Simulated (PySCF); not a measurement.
C6H13BOSi

```xyz
22

C    -1.4241   -1.7035   -0.4012
C    -1.0877   -0.4773    0.0323
B    -2.0500    0.2804    0.9916
C    -2.1162    1.8506    1.0680
C     0.1376    0.1958   -0.4397
Si    0.5748    0.3814   -2.2875
C     1.3704   -0.6111   -0.9008
O     2.6092   -0.1556   -0.4306
C     2.8606   -0.5081    0.9095
H    -0.8587   -2.2489   -1.1408
H    -2.3102   -2.1912   -0.0331
H    -2.7673   -0.3449    1.6801
H    -1.7842    2.1723    2.0604
H    -1.5150    2.3770    0.3298
H    -3.1456    2.2005    0.9782
H     0.4199    1.0387    0.1844
H    -0.2609   -0.3359   -3.2323
H     1.2478    1.5857   -2.7204
H     1.2726   -1.6943   -0.8249
H     2.8705   -1.5989    1.0296
H     3.8407   -0.1049    1.1615
H     2.1054   -0.0881    1.5840
```

Geometry: GFN2-xTB.

These are results of PBE0/pcSseg-1, SCF density, gas phase, non-relativistic in PySCF, not measurements.

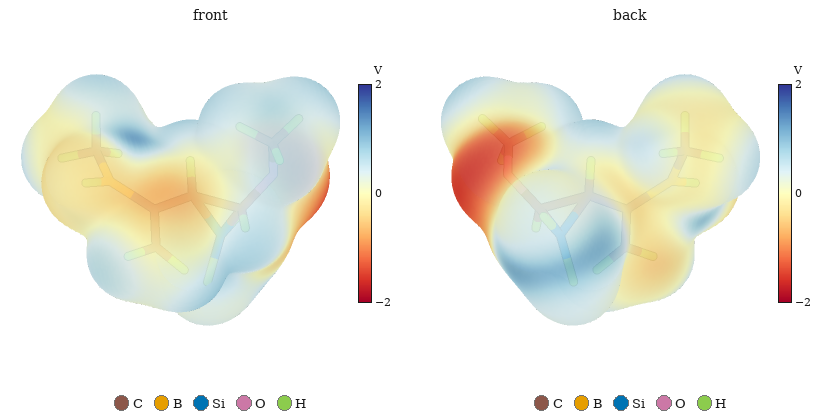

Figure 1. The molecular electrostatic potential painted on the density surface at 0.002 e/bohr³, seen from the front and from behind; red is negative and blue positive.

> Which sites attract a positive test charge, and which a negative one?

A positive charge is drawn to the negative regions and a negative charge to the positive ones. The most negative region (about −1.5 V) lies over O8, the most positive (about +1.2 V) over B3 and Si6. O8 is a likely acceptor of a hydrogen bond.

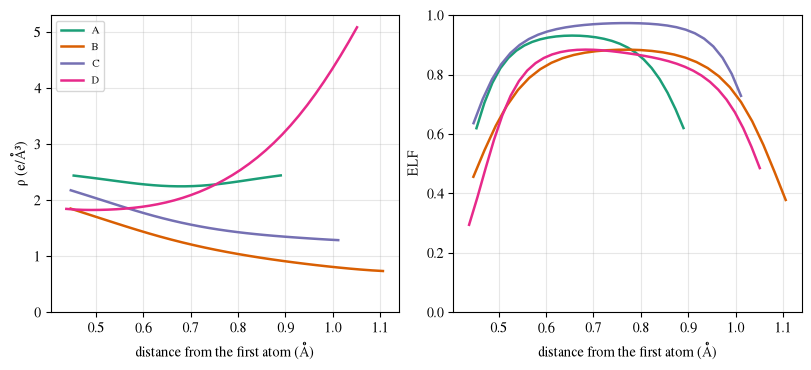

Figure 2. Electron density and ELF along straight lines between neighbouring atoms. The curves leave out the atomic cores.

> Which curve belongs to which contact (C–B, C–C, C–O and C–Si)? The first atom named is at distance zero.

Curve A: C–C (1.34 Å): ρ at the midpoint is about 2.2 e/Å³; the ELF peaks at about 0.95 between the atoms: a multiple bond. Curve B: C–Si (1.88 Å): ρ at the midpoint is about 0.86 e/Å³; the ELF peaks at about 0.90 between the atoms, as expected for localised, covalent bonding. Curve C: C–B (1.56 Å): ρ is about 1.5 e/Å³ halfway; the ELF peaks at about 1 between the atoms; localised, covalent bonding. Curve D: C–O (1.40 Å): ρ at the midpoint is about 2.1 e/Å³, with its minimum of 1.8 e/Å³ about 0.5 Å from C; the ELF peaks at about 0.90 between the atoms; a polar covalent bond.

Cost: the PBE0/pcSseg-1 NMR shielding run behind this (22 atoms in its input) needed 3.2 min on one thread of Intel Xeon at 2.5 GHz, with a peak memory of 1 GiB. The host was shared with other jobs, which can slow a run.
